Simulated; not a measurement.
# Geometry relaxation of GeH3BrCl2O2 (part 1 of 2)

- system: GeH3BrCl2O2
- method: RKS PBE/def2-SVP

The input holds or restrains some coordinates. It belongs to a series of runs on one base structure; here: pulled along the bonds that form and break, towards end B. Figures and captions count atoms from 1; the log counts them from 0 in places.

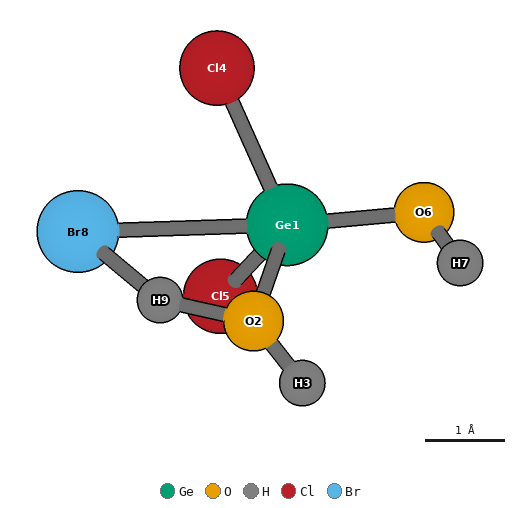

*The starting structure (ball-and-stick view, seen at a tilt; atoms are numbered from 1 in the order of the input). Sticks mark near contacts.*

Bond lengths as drawn: Br–Ge 2.70 Å, Br–H 1.75 Å, Cl–Ge 2.22 Å, Ge–O 1.77 to 2.12 Å and H–O 1.01 to 1.25 Å.

Input
```yaml
crystal:
  periodic: [false, false, false]
  atoms:
    - { symbol: Ge, position_ang: [0.0, 0.0, 0.0] }
    - { symbol: O, position_ang: [0.0, 0.0, 2.12] }
    - { symbol: H, position_ang: [-0.9095, -0.2814, 2.4571] }
    - { symbol: Cl, position_ang: [2.0935, 0.0, -0.7393] }
    - { symbol: Cl, position_ang: [-1.0456, 1.8115, -0.7393] }
    - { symbol: O, position_ang: [-0.8337, -1.4443, -0.5894] }
    - { symbol: H, position_ang: [-1.2883, -1.91, 0.183] }
    - { symbol: Br, position_ang: [1.416, 2.1354, 0.8514] }
    - { symbol: H, position_ang: [0.6903, 1.0411, 2.0012] }
basis:
  gaussian: { orbitals: def2-SVP }
hamiltonian:
  xc: pbe
relax:
  f_tol: 0.15
  max_steps: 25
  restrain:
    - { distance: [0, 7], at: 2.4, k: 30.0 }
    - { distance: [8, 1], at: 1.01, k: 30.0 }
    - { distance: [0, 1], at: 2.97, k: 30.0 }
    - { distance: [8, 7], at: 2.75, k: 30.0 }
```

Launched with:
```bash
dft run input.yaml --threads 4 --pin off --max-ram 5120MiB --backend cpu --events-out ev --progress --plain --runs-dir out
```

The program's output
```
The last accepted step is kept in [file] (removed where the run ends without a failure and the disk answers)
Engine: dft, aarch64-unknown-linux-gnu
Functional definition: PBE
  parameter kappa = 0.804
  parameter beta = 0.06672455060314922
  exchange = pbe_x(kappa = kappa, mu = beta*pi^2/3)
  correlation = pbe_c(beta = beta)
1546 factors; their error is unknown
mean field evaluation 1: about -155684.0606 eV, gradient 7.5e1 eV
mean field evaluation 2: about -155624.1907 eV, gradient 1.8e2 eV
mean field evaluation 4: about -155693.1795 eV, gradient 1.7e1 eV
mean field evaluation 8: about -155693.8887 eV, gradient 2.5e-1 eV
mean field evaluation 16: about -155693.7716 eV, gradient 1.3e-3 eV
mean field -155693.77159612 eV, -5721.6405731286 hartree, gradient 4.9e-5 eV, S^2 0.000000; 1 other end points of the search recorded, 0 dependent functions left out
the calculation of the forces begins
reference -155693.77162946 eV, -5721.6405743538 hartree; 60, 60 occupied and 83, 83 virtual orbitals, 1546 factors
relax step   1: F+E_penalty+E_count = -155693.77159612 eV  Δ(F+E_penalty+E_count) = +0.000e0 eV  max|allowed force component| = 3.134e0 eV/Å  E_restraint = 28.22663222 eV  max|allowed force component, restraints' pulls added| = 2.446e1 eV/Å  Δτ_max = 0.0000 Å  (42 SCF iters, accepted)
  distance Ge 0 - Br 7 = 2.7000 Å
  distance H 8 - O 1 = 1.2548 Å
  distance Ge 0 - O 1 = 2.1200 Å
  distance H 8 - Br 7 = 1.7453 Å
these checks for a lower state are left out or cut short: starts, cluster_reference, orbital_swaps, neighbouring_geometries, increment
1546 factors; their error is unknown
mean field -155693.54414559 eV, -5721.6322144760 hartree, gradient 1.5e-5 eV, S^2 0.000000; 0 other end points of the search recorded, 0 dependent functions left out
[... from here on the field's lines of each further geometry are left out, up to the last ...]
relax step   2: F+E_penalty+E_count = -155693.54414559 eV  Δ(F+E_penalty+E_count) = +2.275e-1 eV  max|allowed force component| = 2.801e0 eV/Å  E_restraint = 13.44545872 eV  max|allowed force component, restraints' pulls added| = 1.555e1 eV/Å  Δτ_max = 0.1927 Å  (36 SCF iters, accepted)
relax step   3: F+E_penalty+E_count = -155693.53377817 eV  Δ(F+E_penalty+E_count) = +1.037e-2 eV  max|allowed force component| = 2.744e0 eV/Å  E_restraint = 4.49176033 eV  max|allowed force component, restraints' pulls added| = 9.142e0 eV/Å  Δτ_max = 0.1948 Å  (36 SCF iters, accepted)
relax step   4: F+E_penalty+E_count = -155694.30133370 eV  Δ(F+E_penalty+E_count) = -7.676e-1 eV  max|allowed force component| = 2.294e0 eV/Å  E_restraint = 0.42667763 eV  max|allowed force component, restraints' pulls added| = 4.039e0 eV/Å  Δτ_max = 0.1944 Å  (35 SCF iters, accepted)
relax step   5: F+E_penalty+E_count = -155695.15373470 eV  Δ(F+E_penalty+E_count) = -8.524e-1 eV  max|allowed force component| = 8.904e-1 eV/Å  E_restraint = 0.03492323 eV  max|allowed force component, restraints' pulls added| = 1.138e0 eV/Å  Δτ_max = 0.1947 Å  (35 SCF iters, accepted)
relax step   6: F+E_penalty+E_count = -155695.60712303 eV  Δ(F+E_penalty+E_count) = -4.534e-1 eV  max|allowed force component| = 2.042e0 eV/Å  E_restraint = 0.01753993 eV  max|allowed force component, restraints' pulls added| = 2.598e0 eV/Å  Δτ_max = 0.1948 Å  (31 SCF iters, accepted)
relax step   7: F+E_penalty+E_count = -155695.93036884 eV  Δ(F+E_penalty+E_count) = -3.232e-1 eV  max|allowed force component| = 1.514e0 eV/Å  E_restraint = 0.00349394 eV  max|allowed force component, restraints' pulls added| = 1.732e0 eV/Å  Δτ_max = 0.1998 Å  (28 SCF iters, accepted)
relax step   8: F+E_penalty+E_count = -155696.20308540 eV  Δ(F+E_penalty+E_count) = -2.727e-1 eV  max|allowed force component| = 7.613e-1 eV/Å  E_restraint = 0.00471925 eV  max|allowed force component, restraints' pulls added| = 5.942e-1 eV/Å  Δτ_max = 0.1949 Å  (30 SCF iters, accepted)
relax step   9: F+E_penalty+E_count = -155696.39799951 eV  Δ(F+E_penalty+E_count) = -1.949e-1 eV  max|allowed force component| = 9.856e-1 eV/Å  E_restraint = 0.00506865 eV  max|allowed force component, restraints' pulls added| = 9.856e-1 eV/Å  Δτ_max = 0.1989 Å  (30 SCF iters, accepted)
relax step  10: F+E_penalty+E_count = -155696.54932056 eV  Δ(F+E_penalty+E_count) = -1.513e-1 eV  max|allowed force component| = 1.527e0 eV/Å  E_restraint = 0.00982334 eV  max|allowed force component, restraints' pulls added| = 1.274e0 eV/Å  Δτ_max = 0.1950 Å  (32 SCF iters, accepted)
relax step  11: F+E_penalty+E_count = -155696.68382543 eV  Δ(F+E_penalty+E_count) = -1.345e-1 eV  max|allowed force component| = 1.507e0 eV/Å  E_restraint = 0.01377863 eV  max|allowed force component, restraints' pulls added| = 8.324e-1 eV/Å  Δτ_max = 0.1992 Å  (30 SCF iters, accepted)
relax step  12: F+E_penalty+E_count = -155696.77576991 eV  Δ(F+E_penalty+E_count) = -9.194e-2 eV  max|allowed force component| = 1.200e0 eV/Å  E_restraint = 0.01981593 eV  max|allowed force component, restraints' pulls added| = 4.235e-1 eV/Å  Δτ_max = 0.1950 Å  (29 SCF iters, accepted)
relax step  13: F+E_penalty+E_count = -155696.86219413 eV  Δ(F+E_penalty+E_count) = -8.642e-2 eV  max|allowed force component| = 1.014e0 eV/Å  E_restraint = 0.01667559 eV  max|allowed force component, restraints' pulls added| = 3.795e-1 eV/Å  Δτ_max = 0.2000 Å  (31 SCF iters, accepted)
relax step  14: F+E_penalty+E_count = -155696.90897986 eV  Δ(F+E_penalty+E_count) = -4.679e-2 eV  max|allowed force component| = 7.000e-1 eV/Å  E_restraint = 0.02202706 eV  max|allowed force component, restraints' pulls added| = 7.000e-1 eV/Å  Δτ_max = 0.1957 Å  (34 SCF iters, accepted)
relax step  15: F+E_penalty+E_count = -155696.92520633 eV  Δ(F+E_penalty+E_count) = -1.623e-2 eV  max|allowed force component| = 6.907e-1 eV/Å  E_restraint = 0.01077015 eV  max|allowed force component, restraints' pulls added| = 4.181e-1 eV/Å  Δτ_max = 0.1763 Å  (30 SCF iters, accepted)
relax step  16: F+E_penalty+E_count = -155696.97352895 eV  Δ(F+E_penalty+E_count) = -4.832e-2 eV  max|allowed force component| = 5.937e-1 eV/Å  E_restraint = 0.00939881 eV  max|allowed force component, restraints' pulls added| = 2.483e-1 eV/Å  Δτ_max = 0.2000 Å  (32 SCF iters, accepted)
relax step  17: F+E_penalty+E_count = -155696.96302630 eV  Δ(F+E_penalty+E_count) = +1.050e-2 eV  max|allowed force component| = 1.406e0 eV/Å  E_restraint = 0.00685555 eV  max|allowed force component, restraints' pulls added| = 1.194e0 eV/Å  Δτ_max = 0.1985 Å  (29 SCF iters, rejected (line search))
relax step  18: F+E_penalty+E_count = -155696.98749208 eV  Δ(F+E_penalty+E_count) = -1.396e-2 eV  max|allowed force component| = 6.163e-1 eV/Å  E_restraint = 0.00916398 eV  max|allowed force component, restraints' pulls added| = 1.976e-1 eV/Å  Δτ_max = 0.0964 Å  (28 SCF iters, accepted)
relax step  19: F+E_penalty+E_count = -155696.99821768 eV  Δ(F+E_penalty+E_count) = -1.073e-2 eV  max|allowed force component| = 6.177e-1 eV/Å  E_restraint = 0.01003160 eV  max|allowed force component, restraints' pulls added| = 3.366e-1 eV/Å  Δτ_max = 0.0975 Å  (28 SCF iters, accepted)
relax step  20: F+E_penalty+E_count = -155697.00899465 eV  Δ(F+E_penalty+E_count) = -1.078e-2 eV  max|allowed force component| = 7.764e-1 eV/Å  E_restraint = 0.01051183 eV  max|allowed force component, restraints' pulls added| = 5.568e-1 eV/Å  Δτ_max = 0.1453 Å  (28 SCF iters, accepted)
relax step  21: F+E_penalty+E_count = -155697.02055217 eV  Δ(F+E_penalty+E_count) = -1.156e-2 eV  max|allowed force component| = 4.775e-1 eV/Å  E_restraint = 0.01075420 eV  max|allowed force component, restraints' pulls added| = 6.939e-2 eV/Å  Δτ_max = 0.0700 Å  (29 SCF iters, accepted)
relax step  22: F+E_penalty+E_count = -155697.00857109 eV  Δ(F+E_penalty+E_count) = +1.198e-2 eV  max|allowed force component| = 4.433e-1 eV/Å  E_restraint = 0.01066080 eV  max|allowed force component, restraints' pulls added| = 2.663e-1 eV/Å  Δτ_max = 0.1896 Å  (29 SCF iters, rejected (line search))
relax step  23: F+E_penalty+E_count = -155697.02634187 eV  Δ(F+E_penalty+E_count) = -5.790e-3 eV  max|allowed force component| = 4.138e-1 eV/Å  E_restraint = 0.01059383 eV  max|allowed force component, restraints' pulls added| = 1.876e-1 eV/Å  Δτ_max = 0.0935 Å  (28 SCF iters, accepted)
the calculation of the forces begins
reference -155697.02769595 eV, -5721.7602325903 hartree; 60, 60 occupied and 83, 83 virtual orbitals, 1546 factors
relax step  24: F+E_penalty+E_count = -155697.02766257 eV  Δ(F+E_penalty+E_count) = -1.321e-3 eV  max|allowed force component| = 4.338e-1 eV/Å  E_restraint = 0.01048696 eV  max|allowed force component, restraints' pulls added| = 1.065e-1 eV/Å  Δτ_max = 0.0393 Å  (28 SCF iters, accepted)
  distance Ge 0 - Br 7 = 2.3836 Å
  distance H 8 - O 1 = 0.9913 Å
  distance Ge 0 - O 1 = 2.9790 Å
  distance H 8 - Br 7 = 2.7492 Å
1546 factors; their error is unknown
mean field evaluation 192: about -155697.0063 eV, gradient 8.3e0 eV
```

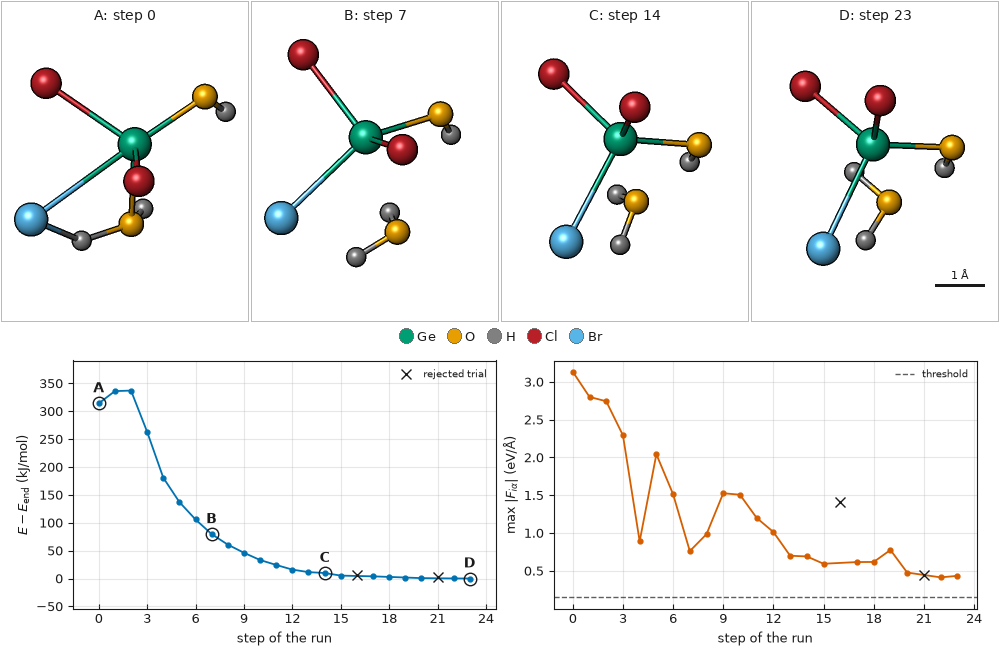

*Frames of the restrained relaxation (ball-and-stick view, seen at a tilt) above the curves, on which the letters mark them (the first geometry is step 0 here and step 1 in the log).*

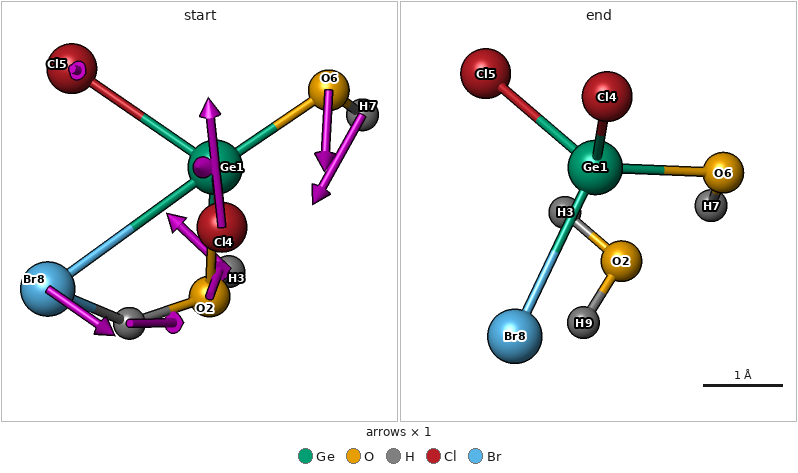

*Before (left) and after (right) the restrained relaxation, at one scale (ball-and-stick view, seen at a tilt). The pink arrows give the displacements, at true length.*

The largest move after the best rigid fit is that of Cl4, 1.74 Å. By element the largest moves are Cl 1.74 Å, H 1.34 Å, O 1.09 Å, Br 1.09 Å, Ge 0.69 Å. Distances before and after: Br8–H9 1.745 → 2.749 Å, Ge1–O2 2.120 → 2.979 Å, Ge1–Br8 2.700 → 2.384 Å, O2–H9 1.255 → 0.991 Å. Bonds break: Br8–H9 (1.75 → 2.75 Å), Ge1–O2 (2.12 → 2.98 Å). Among the angles that change: O6–Ge1–Br8 176.5° → 113.9°, Cl4–Ge1–Br8 67.1° → 107.5°, H3–O2–H9 139.3° → 103.9°. The energy falls by 314.2 kJ/mol in 23 geometry steps. Largest force component: 3.1 eV/Å at the start, 0.43 eV/Å at the end. The line search rejected the trial steps at points 16, 21 (counted from 0) and went back. (Atoms are counted from 1 in the order of the input.)

Cost: the PBE/def2-SVP relaxation behind this (9 atoms in its input) took 47 s of wall time on 4 threads of Arm Neoverse V2, with a peak memory of 0.22 GiB. The host was shared with other jobs. The program was a development build.
